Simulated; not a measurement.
**Si: one candidate of a structure search**

The task: take a trial cell of Si to zero force and stress.

Program: an electronic-structure code. Level of theory: DFT PBE, scalar-relativistic, plane waves, PAW. These are calculated values, not measurements.

## 1. The structure to begin with

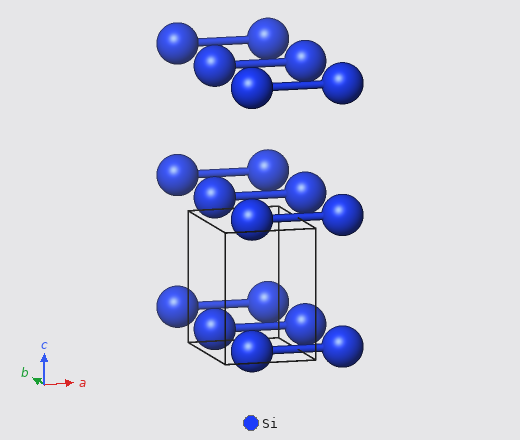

Start, viewed slightly off an axis; silicon blue. 2×3×2 cells are drawn. Atoms on the faces are drawn again on the opposite ones.

Structure file:

```
Si
1.0
     2.26593    0.00000    0.00000
     0.00000    3.17718    0.00000
     0.00000    0.00000    3.21314
Si
1
Direct
  0.50000 0.50000 0.00000
```

The cell is invented: random cell by space group and Wyckoff sites (Pmmm, No. 47). Lengths come from tabulated atomic sizes and are only a guess.

## 2. A first look at the guess

File input.yaml:

```yaml
crystal:
  lattice:
    - [2.26592764, 0.0, 0.0]
    - [0.0, 3.17718306, 0.0]
    - [0.0, 0.0, 3.21314486]
  atoms:
    - { symbol: Si, position: [0.5, 0.5, 0.0] }
basis:
  ecutwfc: 420
kpoints:
  mp_grid: { grid: [8, 6, 6] }
hamiltonian:
  xc: pbe
scf:
  occupations: { method: gaussian, width: 0.1 }
  lower_state_search: "off"
output:
  forces: true
  stress: true
  eigenvalues: true
```

Started as:

```console
$ dft run input.yaml --threads 1 --pin off --max-ram 2048MiB --backend cpu --events-out ev --progress --plain --runs-dir out
```

Log (excerpt; [...] marks lines left out):

```text
Warning: RAYON_NUM_THREADS=1 ignored (pool sized by the plan → 1); use --threads N
[...]
Pseudopotentials: kind: paw
Pseudopotential: Si, paw, valence charge 4, recommended cutoff 420 eV (normal), Si.paw
Functional definition: PBE
[...]
Crystal: 1 atoms, lattice volume = 23.132 Å³
Basis set: ecut = 420 eV, 479 PW (Γ), exchange–correlation on 32×48×48 points (8 copies of the dense FFT grid, shifted against one another)
Bands: 6, of which v1, the nominal top of the filled ones, is band 2 counted from 1 (1 counted from 0)
Symmetry: 8 space group operations
Space group: Pmmm (ITA 47), of the structure as read, at distance tolerance 2.8e-5 Å
k-points: 80 of 288
[...]
SCF iter   1: F=—  HF=-634.641371 eV  |F-HF|=—  |Δ(HF+E_count)|=         —  Δρ=1.21e-3  dr2=5.56e-4  ethr=1.77e-3  ⟨swp⟩=5.8  Hψ=4690  notcnv=0
[...]
SCF iter   6: F=-634.641761 eV  HF=-634.641761 eV  |F-HF|=2.27e-10  |Δ(HF+E_count)|=   6.07e-9  Δρ=3.21e-6  dr2=2.18e-9  ethr=1.30e-9  ⟨swp⟩=2.9  Hψ=1819  notcnv=0
[...]
SCF converged after 6 iterations
Free energy (F): -634.641761 eV
[...]
E sigma→0 (E₀):  -634.638792 eV
Entropy (-TS):   -0.005937 eV (-5.937 meV/atom)
Fermi energy:    4.891480 eV
[...]
--- Forces (eV/Å), atoms counted from 1 ---
  atom   1  Si     0.00000000     0.00000000     0.00000000
[...]
--- Stress (GPa, compression-positive) ---
       17.626819       0.000000       0.000000
        0.000000     -15.975669       0.000000
        0.000000       0.000000     -14.579726
  P = ⅓ Tr σ = -4.3095 GPa (-43.095 kbar)
--- Band table (eV; the first three rows and the last of 80) ---
  k-point 0: bands = ["-6.3301", "6.7419", "6.9764", "10.0527", "10.2634", "19.6361"]
[...]
```

Wall time 0.7 s (1 thread of Arm Neoverse V2, shared host); peak memory 0.25 GiB.

From the probe: pressure -4.3 GPa, largest force 0.00 eV/Å, gap on this mesh none (metal). A guess like this is first relaxed loosely on the coarse mesh.

## 3. A loose first relaxation

input.yaml, as its differences from that of step 2:

```diff
@@ -20 +20,6 @@
   eigenvalues: true
+relax:
+  adjacent_minimum: "off"
+  f_tol: 0.04
+  max_steps: 70
+  cell: { stress_tol: 0.4 }
```

Started as:

```console
$ dft run input.yaml --threads 1 --pin off --max-ram 2048MiB --backend cpu --events-out ev --progress --plain --runs-dir out
```

Log:

```text
Warning: RAYON_NUM_THREADS=1 ignored (pool sized by the plan → 1); use --threads N
Engine: dft, aarch64-unknown-linux-gnu
[... 3 set-up lines as earlier in the session ...]
  parameter kappa = 0.804
  parameter beta = 0.06672455060314922
  exchange = pbe_x(kappa = kappa, mu = beta*pi^2/3)
  correlation = pbe_c(beta = beta)
Crystal: 1 atoms, lattice volume = 23.132 Å³
Basis set: ecut = 420 eV, 479 PW (Γ), exchange–correlation on 32×48×48 points (8 copies of the dense FFT grid, shifted against one another)
Bands: 6, of which v1, the nominal top of the filled ones, is band 2 counted from 1 (1 counted from 0)
[... 2 set-up lines as earlier in the session ...]
k-points: 80 of 288
Non-local potential: Si, projectors of the file, l = 0: 2, l = 1: 2, l = 2: 2
PAW form: soft (Blöchl's): semilocal exchange-correlation on the pseudo side does not see the compensation charge
PAW one-centre angular grid: Si, 110 points (default); XC on 64 Gauss nodes
Initial density: superposition of atomic densities (neutral atoms: chi_scale 0, normalization atom), corrected by the library's trained network
Initial wavefunctions: pseudopotential atomic-orbital guess
Functional: x = pbe(κ = 0.804, μ = 0.2195149727645171), c = pbe(β = 0.06672455060314922)
SCF iter   1: F=—  HF=-634.641371 eV  |F-HF|=—  |Δ(HF+E_count)|=         —  Δρ=1.21e-3  dr2=5.56e-4  ethr=1.77e-3  ⟨swp⟩=5.8  Hψ=4690  notcnv=0
preconditioner: auto → none  [metal: Δε(μ)=0.028 eV  Ē_g=11.405 eV  σ=0.100 eV  W_gap=0.15  n_scr=4 (ndim 8)  ℏωp=15.4 eV  f_vac=0.000  D(μ)=1.20/eV (n_scr^D=10)  sad-step TF]
SCF iter   2: F=—  HF=-634.641659 eV  |F-HF|=—  |Δ(HF+E_count)|=   2.88e-4  Δρ=7.23e-4  dr2=1.69e-4  ethr=1.39e-5  ⟨swp⟩=1.9  Hψ=1208  notcnv=0
SCF iter   3: F=—  HF=-634.641766 eV  |F-HF|=—  |Δ(HF+E_count)|=   1.07e-4  Δρ=2.24e-4  dr2=1.88e-5  ethr=4.22e-6  ⟨swp⟩=2.0  Hψ=618  notcnv=0
SCF iter   4: F=—  HF=-634.641762 eV  |F-HF|=—  |Δ(HF+E_count)|=   4.71e-6  Δρ=1.11e-4  dr2=3.01e-6  ethr=4.70e-7  ⟨swp⟩=2.0  Hψ=629  notcnv=0
iter 5 did not close the SCF: its close was put off for the readings that it lacked (scf_convergence_deferred on its scf_iter line)
SCF iter   5: F=-634.641761 eV  HF=-634.641761 eV  |F-HF|=2.02e-8  |Δ(HF+E_count)|=   8.79e-7  Δρ=1.46e-5  dr2=5.21e-8  ethr=7.52e-8  ⟨swp⟩=1.7  Hψ=547  notcnv=0
SCF iter   6: F=-634.641761 eV  HF=-634.641761 eV  |F-HF|=2.27e-10  |Δ(HF+E_count)|=   6.07e-9  Δρ=3.21e-6  dr2=2.18e-9  ethr=1.30e-9  ⟨swp⟩=2.9  Hψ=1819  notcnv=0
SCF 1 converged in 6 iterations: F = -634.641761 eV  dr2 = 2.18e-9
relax step   1: F+E_penalty+E_count = -634.64176082 eV  Δ(F+E_penalty+E_count) = +0.000e0 eV  max|allowed force component| = 0.000e0 eV/Å  Δτ_max = 0.0000 Å  P = -4.310 GPa  Ω = 23.132 Å³  (6 SCF iters, dr2 threshold 1.00e-7 eV, accepted)
Crystal: 1 atoms, lattice volume = 21.459 Å³
Basis set: ecut = 420 eV, 419 PW (Γ), exchange–correlation on 32×48×48 points (8 copies of the dense FFT grid, shifted against one another)
Initial density: handed on by an earlier stage of this run
Initial wavefunctions: those handed on with the density
iter 1 solved again at ethr=3.94e-5 eV; its pass at ethr=3.10e-3 eV (dr2=1.57e-3 eV) is discarded
SCF iter   1: F=—  HF=-634.912465 eV  |F-HF|=—  |Δ(HF+E_count)|=         —  Δρ=2.74e-3  dr2=1.52e-3  ethr=3.94e-5  ⟨swp⟩=1.0  Hψ=5506  notcnv=0
preconditioner: auto → none  [insulator: Δε(μ)=0.152 eV  Ē_g=11.733 eV  σ=0.100 eV  W_gap=0.64  n_scr=2 (ndim 8)  ℏωp=16.0 eV  f_vac=0.000  D(μ)=0.27/eV (n_scr^D=0)  ε∞_Penn≈2.9]
SCF iter   2: F=—  HF=-634.912359 eV  |F-HF|=—  |Δ(HF+E_count)|=   1.06e-4  Δρ=1.18e-3  dr2=2.58e-4  ethr=3.80e-5  ⟨swp⟩=1.0  Hψ=483  notcnv=0
SCF iter   3: F=—  HF=-634.912427 eV  |F-HF|=—  |Δ(HF+E_count)|=   6.81e-5  Δρ=1.53e-4  dr2=4.41e-6  ethr=6.44e-6  ⟨swp⟩=1.8  Hψ=574  notcnv=0
SCF iter   4: F=—  HF=-634.912426 eV  |F-HF|=—  |Δ(HF+E_count)|=   7.72e-7  Δρ=9.67e-6  dr2=1.67e-8  ethr=2.50e-9  ⟨swp⟩=4.3  Hψ=2838  notcnv=0
SCF iter   5: F=-634.912426 eV  HF=-634.912426 eV  |F-HF|=4.61e-10  |Δ(HF+E_count)|=   2.67e-8  Δρ=1.27e-6  dr2=2.18e-10  ethr=4.16e-10  ⟨swp⟩=2.1  Hψ=1506  notcnv=0
SCF 2 converged in 5 iterations: F = -634.912426 eV  dr2 = 2.18e-10
relax step   2: F+E_penalty+E_count = -634.91242618 eV  Δ(F+E_penalty+E_count) = -2.707e-1 eV  max|allowed force component| = 0.000e0 eV/Å  Δτ_max = 0.0000 Å  P = -6.747 GPa  Ω = 21.459 Å³  energy of the carried Pulay correction = +1.767e-4 eV  (5 SCF iters, dr2 threshold 1.00e-7 eV, accepted)
Crystal: 1 atoms, lattice volume = 19.825 Å³
Basis set: ecut = 420 eV, 387 PW (Γ), exchange–correlation on 32×48×48 points (8 copies of the dense FFT grid, shifted against one another)
iter 1 solved again at ethr=1.04e-4 eV; its pass at ethr=3.10e-3 eV (dr2=4.15e-3 eV) is discarded
SCF iter   1: F=—  HF=-635.148892 eV  |F-HF|=—  |Δ(HF+E_count)|=         —  Δρ=4.02e-3  dr2=4.20e-3  ethr=1.04e-4  ⟨swp⟩=1.0  Hψ=5473  notcnv=0
preconditioner: auto → none  [insulator: Δε(μ)=0.143 eV  Ē_g=12.133 eV  σ=0.100 eV  W_gap=0.64  n_scr=0 (ndim 8)  ℏωp=16.7 eV  f_vac=0.000  D(μ)=0.52/eV (n_scr^D=2)  ε∞_Penn≈2.9]
SCF iter   2: F=—  HF=-635.147883 eV  |F-HF|=—  |Δ(HF+E_count)|=   1.01e-3  Δρ=1.44e-3  dr2=4.59e-4  ethr=1.04e-4  ⟨swp⟩=1.0  Hψ=486  notcnv=0
SCF iter   3: F=—  HF=-635.147886 eV  |F-HF|=—  |Δ(HF+E_count)|=   3.13e-6  Δρ=2.59e-4  dr2=1.12e-5  ethr=1.15e-5  ⟨swp⟩=1.8  Hψ=592  notcnv=0
SCF iter   4: F=—  HF=-635.147907 eV  |F-HF|=—  |Δ(HF+E_count)|=   2.08e-5  Δρ=2.52e-5  dr2=1.05e-7  ethr=2.80e-7  ⟨swp⟩=2.1  Hψ=606  notcnv=0
SCF iter   5: F=-635.147907 eV  HF=-635.147907 eV  |F-HF|=1.18e-9  |Δ(HF+E_count)|=   9.62e-8  Δρ=2.51e-6  dr2=7.66e-10  ethr=2.50e-9  ⟨swp⟩=5.2  Hψ=2489  notcnv=0
SCF 3 converged in 5 iterations: F = -635.147907 eV  dr2 = 7.66e-10
relax step   3: F+E_penalty+E_count = -635.14790709 eV  Δ(F+E_penalty+E_count) = -2.355e-1 eV  max|allowed force component| = 0.000e0 eV/Å  Δτ_max = 0.0000 Å  P = -7.198 GPa  Ω = 19.825 Å³  energy of the carried Pulay correction = +3.654e-4 eV  (5 SCF iters, dr2 threshold 1.00e-7 eV, accepted)
[... from here on, the SCF cycles and remarks between the steps are left out ...]
relax step   4: F+E_penalty+E_count = -635.35115093 eV  Δ(F+E_penalty+E_count) = -2.032e-1 eV  max|allowed force component| = 0.000e0 eV/Å  Δτ_max = 0.0000 Å  P = -6.050 GPa  Ω = 18.224 Å³  energy of the carried Pulay correction = +5.650e-4 eV  (5 SCF iters, dr2 threshold 1.00e-7 eV, accepted)
relax step   5: F+E_penalty+E_count = -635.41568448 eV  Δ(F+E_penalty+E_count) = -6.453e-2 eV  max|allowed force component| = 0.000e0 eV/Å  Δτ_max = 0.0000 Å  P = +1.019 GPa  Ω = 16.417 Å³  energy of the carried Pulay correction = +8.290e-4 eV  (5 SCF iters, dr2 threshold 1.00e-7 eV, accepted)
relax step   6: F+E_penalty+E_count = -635.45153824 eV  Δ(F+E_penalty+E_count) = -3.585e-2 eV  max|allowed force component| = 0.000e0 eV/Å  Δτ_max = 0.0000 Å  P = -1.255 GPa  Ω = 16.484 Å³  energy of the carried Pulay correction = +8.021e-4 eV  (5 SCF iters, dr2 threshold 1.00e-7 eV, accepted)
relax step   7: F+E_penalty+E_count = -635.45783561 eV  Δ(F+E_penalty+E_count) = -6.297e-3 eV  max|allowed force component| = 0.000e0 eV/Å  Δτ_max = 0.0000 Å  P = +3.438 GPa  Ω = 15.637 Å³  energy of the carried Pulay correction = +9.123e-4 eV  (5 SCF iters, dr2 threshold 1.00e-7 eV, accepted)
relax step   8: F+E_penalty+E_count = -635.46088962 eV  Δ(F+E_penalty+E_count) = -3.054e-3 eV  max|allowed force component| = 0.000e0 eV/Å  Δτ_max = 0.0000 Å  P = -0.826 GPa  Ω = 16.280 Å³  energy of the carried Pulay correction = +8.179e-4 eV  (5 SCF iters, dr2 threshold 1.00e-7 eV, accepted)
relax step   9: F+E_penalty+E_count = -635.46606654 eV  Δ(F+E_penalty+E_count) = -5.177e-3 eV  max|allowed force component| = 0.000e0 eV/Å  Δτ_max = 0.0000 Å  P = -0.485 GPa  Ω = 16.165 Å³  energy of the carried Pulay correction = +8.345e-4 eV  (5 SCF iters, dr2 threshold 1.00e-7 eV, accepted)
relax step  10: F+E_penalty+E_count = -635.45988643 eV  Δ(F+E_penalty+E_count) = +6.180e-3 eV  max|allowed force component| = 0.000e0 eV/Å  Δτ_max = 0.0000 Å  P = +1.755 GPa  Ω = 15.868 Å³  energy of the carried Pulay correction = +8.717e-4 eV  (5 SCF iters, dr2 threshold 1.00e-7 eV, rejected (line search))
relax step  11: F+E_penalty+E_count = -635.46878661 eV  Δ(F+E_penalty+E_count) = -2.720e-3 eV  max|allowed force component| = 0.000e0 eV/Å  Δτ_max = 0.0000 Å  P = -0.461 GPa  Ω = 16.150 Å³  energy of the carried Pulay correction = +8.320e-4 eV  (5 SCF iters, accepted)
relax step  12: F+E_penalty+E_count = -635.46889944 eV  Δ(F+E_penalty+E_count) = -1.128e-4 eV  max|allowed force component| = 0.000e0 eV/Å  Δτ_max = 0.0000 Å  P = +0.045 GPa  Ω = 16.083 Å³  energy of the carried Pulay correction = +8.415e-4 eV  (3 SCF iters, dr2 threshold 1.00e-7 eV, accepted)
relax step  13: F+E_penalty+E_count = -635.46895406 eV  Δ(F+E_penalty+E_count) = -5.462e-5 eV  max|allowed force component| = 0.000e0 eV/Å  Δτ_max = 0.0000 Å  P = -0.067 GPa  Ω = 16.093 Å³  energy of the carried Pulay correction = +8.408e-4 eV  (3 SCF iters, dr2 threshold 1.00e-7 eV, accepted)
Basis set: ecut = 420 eV, 313 PW (Γ), exchange–correlation on 36×36×36 points (8 copies of the dense FFT grid, shifted against one another)
Initial wavefunctions: pseudopotential atomic-orbital guess (no wavefunctions were taken with the density)
iter 1 solved again at ethr=1.44e-7 eV; its pass at ethr=3.10e-3 eV (dr2=5.76e-6 eV) is discarded
SCF iter   1: F=—  HF=-635.469219 eV  |F-HF|=—  |Δ(HF+E_count)|=         —  Δρ=9.35e-5  dr2=1.12e-7  ethr=1.44e-7  ⟨swp⟩=3.0  Hψ=5899  notcnv=0
preconditioner: auto → none  [insulator: Δε(μ)=0.357 eV  Ē_g=13.469 eV  σ=0.100 eV  W_gap=0.99  n_scr=0 (ndim 8)  ℏωp=18.5 eV  f_vac=0.000  D(μ)=0.04/eV (n_scr^D=0)  ε∞_Penn≈2.9]
SCF iter   2: F=—  HF=-635.469198 eV  |F-HF|=—  |Δ(HF+E_count)|=   2.11e-5  Δρ=4.77e-5  dr2=2.95e-8  ethr=2.80e-9  ⟨swp⟩=2.0  Hψ=644  notcnv=0
SCF iter   3: F=-635.469199 eV  HF=-635.469199 eV  |F-HF|=4.91e-11  |Δ(HF+E_count)|=   3.43e-7  Δρ=1.29e-6  dr2=1.35e-10  ethr=1.60e-11  ⟨swp⟩=3.0  Hψ=1757  notcnv=0
SCF 14 converged in 3 iterations: F = -635.469199 eV  dr2 = 1.35e-10
relax step  14: F+E_penalty+E_count = -635.46919866 eV  Δ(F+E_penalty+E_count) = -2.446e-4 eV  max|allowed force component| = 0.000e0 eV/Å  Δτ_max = 0.0000 Å  P = -0.060 GPa  Ω = 16.093 Å³  stress off target by 2.04e-1 GPa  SCF on the basis re-selected at this cell (its energy is not comparable with the rows above)  (3 SCF iters)
basis re-selected at this cell: Δ(F+E_penalty+E_count) = -2.446e-4 eV, ΔP = +0.007 GPa vs the last step (what re-selecting the basis moved, of the pressure what is left beyond the Pulay correction that the steps carried, after the strain that the cell walked since its last selection, with what the two solves' SCF thresholds leave and, on support functions, any second-order correction that the steps lacked; it is no measure of the basis error at this ecutwfc). The dense FFT grid was sized anew with the basis: this SCF ran on 18×18×18 points, the steps before it on 16×24×24, so part of this shift can come from that change (see relax.cell in the input reference). This SCF's stress stands 2.04e-1 GPa from its target on what of the cell is left free (relax.cell.stress_tol is 4.00e-1 GPa) and its largest allowed force component is 0.00e0 eV/Å (relax.f_tol is 4.00e-2 eV/Å): within both
SCF converged after 3 iterations
Free energy (F): -635.469199 eV
Harris-Foulkes:  -635.469199 eV  (|F-HF|=4.91e-11)
Internal energy: -635.468998 eV  (E = F + TS)
E sigma→0 (E₀):  -635.469098 eV
Entropy (-TS):   -0.000201 eV (-0.201 meV/atom)
Fermi energy:    8.827584 eV
--- Per-component energies (eV) ---
  E_band       = 14.328533
  E_kinetic    = 40.434234
  E_local      = -5.933834  (includes V_loc(G=0)·N_el)
  E_nonlocal   = 25.590031
  E_hartree    = 1.793205
  E_xc         = -55.505654
  E_vxc        = -47.184938  (∫ρ·V_xc dr)
  E_paw        = -512.439259  (= ΣΔE_a)
  E_vpaw       = -2.163368  (= ΣTr[D̂ρ^β])
  E_aug_tail   = 0.000006  (compensation charges beyond the density's cutoff)
  E_ewald      = -129.407727
  E_smearing   = -0.000201  (= −TS)
  E_closure    = -0.000000  (closes the sum)
  Σ components = -635.469199   (vs F -635.469199, Δ=0.00e0)
--- Forces (eV/Å), atoms counted from 1 ---
  atom   1  Si     0.00000000    -0.00000000     0.00000000
  max |Σ_I F_I| component: 5.92e-31 eV/Å
--- Stress (GPa, compression-positive) ---
        0.203672      -0.000000       0.000000
       -0.000000      -0.200103       0.000000
        0.000000       0.000000      -0.182920
  P = ⅓ Tr σ = -0.0598 GPa (-0.598 kbar)
--- Band table (eV; the first three rows and the last of 80) ---
  k-point 0: bands = ["-4.4100", "15.6008", "16.0085", "16.5105", "17.0577", "17.0597"]
  k-point 1: bands = ["-3.7756", "10.9734", "16.1303", "16.6265", "17.5816", "21.1211"]
  k-point 2: bands = ["-1.9094", "5.7586", "17.6492", "17.9599", "19.0898", "23.7608"]
  k-point 79: bands = ["9.1977", "9.1984", "9.8028", "12.4789", "13.6786", "14.1154"]
--- Relaxed structure (13 steps of the walk, 12 accepted, 1 SCFs on fresh bases) ---
  F+E_penalty+E_count = -635.46919866 eV   max|allowed force component| = 0.000e0 eV/Å   (the final SCF, on the basis selected at the relaxed cell)
  cell:  # Å, volume = 16.0931 Å³
    - [2.5830786793723033, 2.967486192353438e-34, -1.9910981830328123e-33]
    - [4.160877291354831e-34, 2.496092082403752, -3.972966704003322e-33]
    - [-8.687518006547686e-34, -4.0179357949615327e-33, 2.4959825214846125]
  atoms:
    - { symbol: Si, position: [0.5, 0.5000000000000001, -1.7105694144590052e-49] }
```

It took 11 s on 1 thread of Arm Neoverse V2, shared host; peak memory 0.26 GiB.

The steps of the relaxation:

| step | energy from step 1 (eV/cell) | largest force component (eV/Å) | pressure (GPa) | volume (Å³) |
| --- | --- | --- | --- | --- |
| 1 | 0.0000 | 0.0000 | -4.31 | 23.13 |
| 2 | -0.2707 | 0.0000 | -6.75 | 21.46 |
| 3 | -0.5061 | 0.0000 | -7.20 | 19.83 |
| 4 | -0.7094 | 0.0000 | -6.05 | 18.22 |
| 5 | -0.7739 | 0.0000 | 1.02 | 16.42 |
| 6 | -0.8098 | 0.0000 | -1.26 | 16.48 |
| 7 | -0.8161 | 0.0000 | 3.44 | 15.64 |
| 8 | -0.8191 | 0.0000 | -0.83 | 16.28 |
| 9 | -0.8243 | 0.0000 | -0.48 | 16.17 |
| 10 | -0.8181 | 0.0000 | 1.75 | 15.87 |
| 11 | -0.8270 | 0.0000 | -0.46 | 16.15 |
| 12 | -0.8271 | 0.0000 | 0.05 | 16.08 |
| 13 | -0.8272 | 0.0000 | -0.07 | 16.09 |
| 14 | -0.8274 | 0.0000 | -0.06 | 16.09 |

Step 1 is the start. Step 14 repeats the geometry before it on a plane-wave basis chosen anew for that cell, so its energy need not be comparable with the rows above. Step 10 was tried and not accepted.

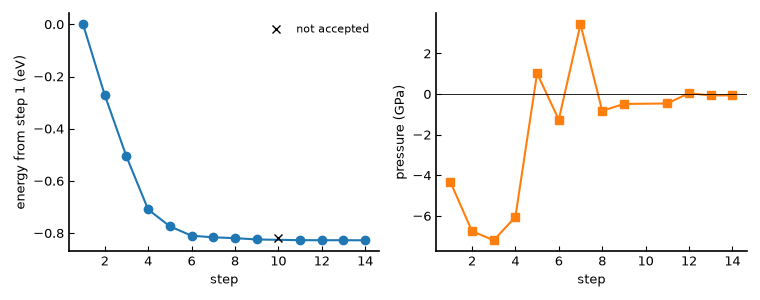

Energy and pressure along the relaxation.

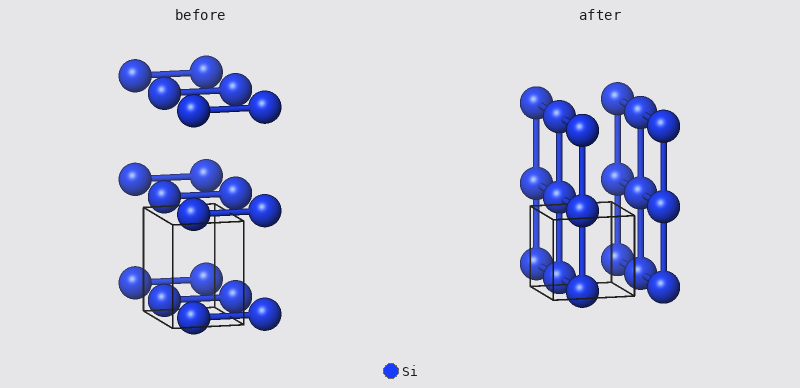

The structure before (left) and after (right) the relaxation, drawn at the same scale.

|  | before | after | change |
| --- | --- | --- | --- |
| a (Å) | 2.266 | 2.583 | +14.0 % |
| b (Å) | 3.177 | 2.496 | -21.4 % |
| c (Å) | 3.213 | 2.496 | -22.3 % |
| volume (Å³/atom) | 23.13 | 16.09 | -30.4 % |
| shortest distance (Å) | 2.266 | 2.496 | +10.2 % |
| space group (0.01 Å) | Pmmm | P4/mmm | changed |

[end of part 1 of 2]
